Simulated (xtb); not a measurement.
Run report: Ge4 (charge −4), calculation of the molecule and its ions

Ge4, charge −4, computed with GFN2-xTB (xtb 6.7.1).

The geometry was optimised with GFN2-xTB.

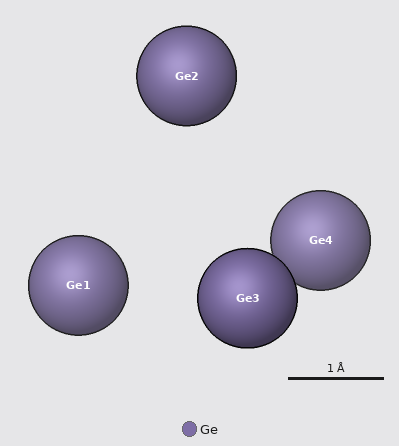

The input geometry (ball-and-stick view, seen at a tilt; atoms are numbered from 1 in the order of the input).

### Input (start.xyz)
```
4
start
Ge    -0.14847    -0.66509    -1.46903
Ge    -0.84800     1.37814     0.05685
Ge    -0.56453    -1.02713     1.11653
Ge     1.56101     0.31407     0.29564
```

Launch command:
```bash
xtb --acc 100 --gfn 2 --vipea --chrg -4 --parallel 1 -- start.xyz > start.out 2> xtb.err
```

### The program's output
```
* xtb version 6.7.1
   ID    Z sym.   atoms
    1   32 Ge     1-4

           -------------------------------------------------
          |                Calculation Setup                |
           -------------------------------------------------

          program call               : xtb --acc 100 --gfn 2 --vipea --chrg -4 --parallel 1 -- start.xyz
          coordinate file            : start.xyz
          omp threads                :                     1

molecular fragmentation (1/2 indicates fragments):
1112
# atoms in fragment 1/2:     3     1
 fragment masses (1/2) :      217.88       72.63
CMA distance (Bohr)    :   4.081
constraining FC (au)   :  0.0500

           -------------------------------------------------
          |                 G F N 2 - x T B                 |
           -------------------------------------------------

      * Hamiltonian:
        H0-scaling (s, p, d)           1.850000    2.230000    2.230000
        zeta-weighting                 0.500000
      * Dispersion:
        s8                             2.700000
        a1                             0.520000
        a2                             5.000000
        s9                             5.000000
      * Repulsion:
        kExp                           1.500000    1.000000
        rExp                           1.000000
      * Coulomb:
        alpha                          2.000000
        third order                    shell-resolved
        anisotropic                    true
        a3                             3.000000
        a5                             4.000000
        cn-shift                       1.200000
        cn-exp                         4.000000
        max-rad                        5.000000

          ...................................................
          :                      SETUP                      :
          :.................................................:
          :  # basis functions                  40          :
          :  # atomic orbitals                  36          :
          :  # shells                           12          :
          :  # electrons                        20          :
          :  max. iterations                   250          :
          :  Hamiltonian                  GFN2-xTB          :
          :  restarted?                      false          :
          :  GBSA solvation                  false          :
          :  PC potential                    false          :
          :  electronic temp.          300.0000000     K    :
          :  accuracy                  100.0000000          :
          :  -> integral cutoff          0.2000000E+02      :
          :  -> integral neglect         0.1000000E-05      :
          :  -> SCF convergence          0.1000000E-03 Eh   :
          :  -> wf. convergence          0.1000000E-01 e    :
          :  Broyden damping             0.4000000          :
          :  net charge                         -4          :
          :  unpaired electrons                  0          :
          ...................................................

 iter      E             dE          RMSdq      gap      omega  full diag
   1     -6.6582246 -0.665822E+01  0.185E+01    3.09       0.0  T
   2     -6.6605327 -0.230808E-02  0.103E+01    3.16       1.0  T
   3     -6.6612517 -0.719018E-03  0.881E-01    3.23       1.0  T
   4     -6.6599503  0.130140E-02  0.803E-01    3.20       1.0  T
   5     -6.6612656 -0.131522E-02  0.910E-02    3.22       1.0  T
   6     -6.6612798 -0.141991E-04  0.373E-03    3.22      13.4  T
   7     -6.6612797  0.622235E-08  0.183E-03    3.22      27.3  T

   *** convergence criteria satisfied after 7 iterations ***

         #    Occupation            Energy/Eh            Energy/eV
      -------------------------------------------------------------
         1        2.0000            0.6251910              17.0123
       ...           ...                  ...                  ...
         4        2.0000            0.6444577              17.5366
         5        2.0000            0.7290396              19.8382
         6        2.0000            0.7334695              19.9587
         7        2.0000            0.7334901              19.9593
         8        2.0000            0.7335272              19.9603
         9        2.0000            0.7579638              20.6252
        10        2.0000            0.7579853              20.6258 (HOMO)
        11                          0.8763797              23.8475 (LUMO)
        12                          0.8764460              23.8493
        13                          0.8764770              23.8502
        14                          0.9702209              26.4011
        15                          0.9703362              26.4042
       ...                                ...                  ...
        36                          2.2873632              62.2423
      -------------------------------------------------------------
                  HL-Gap            0.1183945 Eh            3.2217 eV
             Fermi-level            0.8171825 Eh           22.2367 eV

 SCC (total)                   0 d,  0 h,  0 min,  0.014 sec
 SCC setup                      ...        0 min,  0.000 sec (  1.088%)
 Dispersion                     ...        0 min,  0.000 sec (  0.232%)
 classical contributions        ...        0 min,  0.000 sec (  0.193%)
 integral evaluation            ...        0 min,  0.003 sec ( 19.758%)
 iterations                     ...        0 min,  0.006 sec ( 42.040%)
 molecular gradient             ...        0 min,  0.005 sec ( 34.851%)
 printout                       ...        0 min,  0.000 sec (  1.598%)

         :::::::::::::::::::::::::::::::::::::::::::::::::::::
         ::                     SUMMARY                     ::
         :::::::::::::::::::::::::::::::::::::::::::::::::::::
         :: total energy              -6.658774991338 Eh    ::
         :: gradient norm              0.000118116593 Eh/a0 ::
         :: HOMO-LUMO gap              3.221676974511 eV    ::
         ::.................................................::
         :: SCC energy                -6.661279622799 Eh    ::
         :: -> isotropic ES            2.294827429393 Eh    ::
         :: -> anisotropic ES         -0.046628006062 Eh    ::
         :: -> anisotropic XC          0.002221827696 Eh    ::
         :: -> dispersion             -0.005447956461 Eh    ::
         :: repulsion energy           0.002504631461 Eh    ::
         :: add. restraining           0.000000000000 Eh    ::
         :: total charge              -4.000000000000 e     ::
         :::::::::::::::::::::::::::::::::::::::::::::::::::::

           -------------------------------------------------
          |        vertical delta SCC IP calculation        |
           -------------------------------------------------

 iter      E             dE          RMSdq      gap      omega  full diag
   1     -7.2894319 -0.728943E+01  0.595E+00    3.22       0.0  T
   2     -7.2937707 -0.433884E-02  0.416E+00    3.20       1.0  T
   3     -7.2955023 -0.173157E-02  0.132E+00    3.14       1.0  T
   4     -7.2838056  0.116967E-01  0.178E+00    3.07       1.0  T
   5     -7.2954539 -0.116483E-01  0.250E-01    3.12       1.0  T
   6     -7.2956736 -0.219715E-03  0.865E-02    3.13       1.0  T
   7     -7.2956701  0.358171E-05  0.650E-02    3.13       1.0  T
   8     -7.2956696  0.475336E-06  0.573E-02    3.13       1.0  T
     SCC iter.                  ...        0 min,  0.006 sec
     gradient                   ...        0 min,  0.005 sec
------------------------------------------------------------------------
empirical IP shift (eV):    4.8455
delta SCC IP (eV):  -22.1081
------------------------------------------------------------------------
           -------------------------------------------------
          |        vertical delta SCC EA calculation        |
           -------------------------------------------------

 iter      E             dE          RMSdq      gap      omega  full diag
   1     -5.6342302 -0.563423E+01  0.113E+01    0.00       0.0  T
   2     -5.6498906 -0.156604E-01  0.813E+00    0.00       1.0  T
   3     -5.5606772  0.892134E-01  0.738E+00    0.16       1.0  T
   4     -5.5784948 -0.178176E-01  0.552E+00    0.06       1.0  T
   5     -5.6009584 -0.224636E-01  0.556E+00    0.10       1.0  T
   6     -5.5779766  0.229817E-01  0.613E+00    0.12       1.0  T
   7     -5.6250892 -0.471125E-01  0.430E+00    0.06       1.0  T
   8     -5.6528327 -0.277435E-01  0.173E+00    0.02       1.0  T
   9     -5.6508492  0.198350E-02  0.315E+00    0.03       1.0  T
  10     -5.6571761 -0.632693E-02  0.185E+00    0.01       1.0  T
  11     -5.6578043 -0.628229E-03  0.165E+00    0.01       1.0  T
  12     -5.6568888  0.915524E-03  0.256E+00    0.01       1.0  T
  13     -5.6570217 -0.132832E-03  0.244E+00    0.01       1.0  T
  14     -5.6570942 -0.725792E-04  0.213E+00    0.02       1.0  T
  15     -5.6585797 -0.148543E-02  0.556E-01    0.00       1.0  T
  16     -5.6586624 -0.827351E-04  0.282E-01    0.00       1.0  T
  17     -5.6586739 -0.115386E-04  0.136E-01    0.00       1.0  T
  18     -5.6586752 -0.125480E-05  0.800E-02    0.00       1.0  T
  19     -5.6586757 -0.494138E-06  0.653E-02    0.00       1.0  T
     SCC iter.                  ...        0 min,  0.012 sec
     gradient                   ...        0 min,  0.005 sec
------------------------------------------------------------------------
empirical EA shift (eV):    4.8455
delta SCC EA (eV):  -32.1277
------------------------------------------------------------------------
           -------------------------------------------------
          |                Property Printout                |
           -------------------------------------------------

    * Orbital Energies and Occupations

         #    Occupation            Energy/Eh            Energy/eV
      -------------------------------------------------------------
         1        2.0000            0.9085755              24.7236
         2        2.0000            0.9287339              25.2721
         3        2.0000            0.9287966              25.2738
         4        2.0000            0.9288436              25.2751
         5        2.0000            0.9877776              26.8788
         6        2.0000            0.9877901              26.8791
         7        2.0000            0.9878193              26.8799
         8        2.0000            0.9933794              27.0312
         9        2.0000            1.0093020              27.4645
        10        2.0000            1.0093245              27.4651
        11        0.3411            1.1319732              30.8026 (HOMO)
        12        0.3310            1.1320162              30.8037 (LUMO)
        13        0.3278            1.1320300              30.8041
        14                          1.2304484              33.4822
        15                          1.2305253              33.4843
        16                          1.2306727              33.4883
        17                          1.4142640              38.4841
        18                          1.4142833              38.4846
        19                          1.4143010              38.4851
        20                          1.4848984              40.4061
        21                          1.4849086              40.4064
        22                          1.5387819              41.8724
       ...                                ...                  ...
        36                          2.5635088              69.7566
      -------------------------------------------------------------
                  HL-Gap            0.0000430 Eh            0.0012 eV
             Fermi-level            1.1009983 Eh           29.9597 eV

     #   Z          covCN         q      C6AA      α(0)
     1  32 Ge       2.445    -1.250   269.326    32.474
     2  32 Ge       2.445    -1.250   269.275    32.468
     3  32 Ge       2.446    -1.250   269.199    32.460
     4  32 Ge       2.445    -1.250   269.349    32.476

 Mol. C6AA /au·bohr⁶  :       4308.595692
 Mol. C8AA /au·bohr⁸  :     396833.029956
 Mol. α(0) /au        :        129.878759

Wiberg/Mayer (AO) data.
largest (>0.10) Wiberg bond orders for each atom

 ---------------------------------------------------------------------------
     #   Z sym  total        # sym  WBO       # sym  WBO       # sym  WBO
 ---------------------------------------------------------------------------
     1  32 Ge   2.451 --     3 Ge   0.819     2 Ge   0.816     4 Ge   0.815
     2  32 Ge   2.451 --     3 Ge   0.819     1 Ge   0.816     4 Ge   0.816
     3  32 Ge   2.456 --     1 Ge   0.819     2 Ge   0.819     4 Ge   0.818
     4  32 Ge   2.450 --     3 Ge   0.818     2 Ge   0.816     1 Ge   0.815
 ---------------------------------------------------------------------------

Topologies differ in total number of bonds
Writing topology from bond orders to xtbtopo.mol

molecular dipole:
                 x           y           z       tot (Debye)
 q only:       -0.002      -0.000       0.001
   full:       -0.005      -0.002       0.004       0.017
molecular quadrupole (traceless):
                xx          xy          yy          xz          yz          zz
 q only:       -0.009      -0.002       0.006      -0.010      -0.013       0.003
  q+dip:       -0.026      -0.006       0.021      -0.023      -0.034       0.005
   full:       -0.033      -0.006       0.030      -0.027      -0.039       0.003

           -------------------------------------------------
          | TOTAL ENERGY               -5.656170925651 Eh   |
          | GRADIENT NORM               0.120433188734 Eh/α |
          | HOMO-LUMO GAP               0.001170016440 eV   |
           -------------------------------------------------

------------------------------------------------------------------------
------------------------------------------------------------------------
 total:
 *  cpu-time:     0 d,  0 h,  0 min,  0.069 sec
 * ratio c/w:     0.976 speedup
 SCF:
 *  cpu-time:     0 d,  0 h,  0 min,  0.048 sec
 * ratio c/w:     0.979 speedup
```

### Standard error
```
normal termination of xtb
```

### Summary

| quantity | value |
| --- | --- |
| outcome | converged |
| electrons treated | 20 |
| total energy | −6.658775 hartree |
| dispersion energy | −0.005448 hartree |
| basis functions | 40 |
| hardware | 1 thread of Intel Xeon @ 2.50GHz (Skylake/Cascade Lake), 189 GiB of memory available, shared host |
| peak memory | 0.072 GiB |

### Remarks

Settings noted for this run: method = gfn2-xtb; task = vipea; x = {"accuracy": 100}; geo = {"prev": "A"}. These settings are looser than, or depart from, a standard set-up, so the numbers are not reference values for this system.
